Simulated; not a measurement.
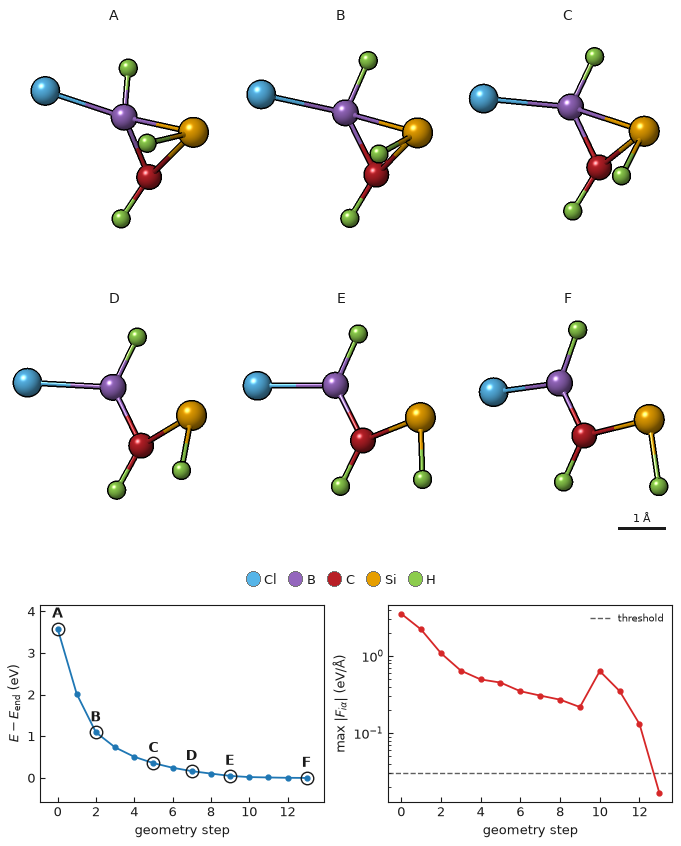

Frames of a relaxation of CH3BClSi (charge −1), marked on the history of the run. The picture is a ball-and-stick view, seen from a free direction.



Method: RKS PBE-D4/def2-SVPD.

Input file:
```yaml
crystal:
  periodic: [false, false, false]
  atoms:
    - {symbol: Cl, position_ang: [-2.212961, -0.786349, 0.623207]}
    - {symbol: B, position_ang: [-0.596160, -0.559581, -0.142294]}
    - {symbol: C, position_ang: [0.687947, -0.233633, 0.537777]}
    - {symbol: Si, position_ang: [0.382626, 0.434683, -1.489127]}
    - {symbol: H, position_ang: [-0.977023, -1.540652, -0.605913]}
    - {symbol: H, position_ang: [0.742838, 0.288060, 1.497803]}
    - {symbol: H, position_ang: [-0.622488, 1.591842, -1.311878]}
basis:
  gaussian: {orbitals: def2-SVPD}
total_charge: -1
hamiltonian: {xc: pbe, dispersion: d4}
relax: {f_tol: 0.03, max_steps: 250}
```

Command:
```bash
dft run in.yaml --threads 2 --pin off --events-out ev --progress --plain --max-ram 4352MiB
```

Q: What happens along the run?

A: Over 13 geometry steps the energy falls by 3.584 eV. Largest force component: 3.5 eV/Å at the start, 0.017 eV/Å at the end. H7 moves most after the best rigid fit: 1.83 Å. Largest moves by element: H 1.83 Å, Cl 1.56 Å, C 1.11 Å, B 0.67 Å, Si 0.33 Å. Some distances before and after: B2–Si4 1.939 → 2.826 Å, C3–Si4 2.156 → 1.823 Å, B2–H5 1.150 → 1.219 Å, Cl1–B2 1.803 → 1.867 Å. Bonds break, among them: B2–Si4 (1.94 → 2.83 Å). Bond angles that change, for instance: B2–C3–Si4 61.1° → 117.1°, Cl1–B2–H5 76.5° → 110.9°, Si4–C3–H6 133.2° → 122.8°. Cost: 43 s on 2 threads of Intel Xeon Platinum 8259CL @ 2.50GHz, with other jobs on the host. From step 0 to 2: B2 moves most (0.35 Å), energy −2.490 eV. From step 2 to 5: H7 moves most (0.58 Å), energy −0.738 eV. From step 5 to 7: H7 moves most (0.39 Å), energy −0.192 eV. From step 7 to 9: Cl1 moves most (0.39 Å), energy −0.115 eV. From step 9 to 13: Cl1 moves most (0.37 Å), energy −0.049 eV.
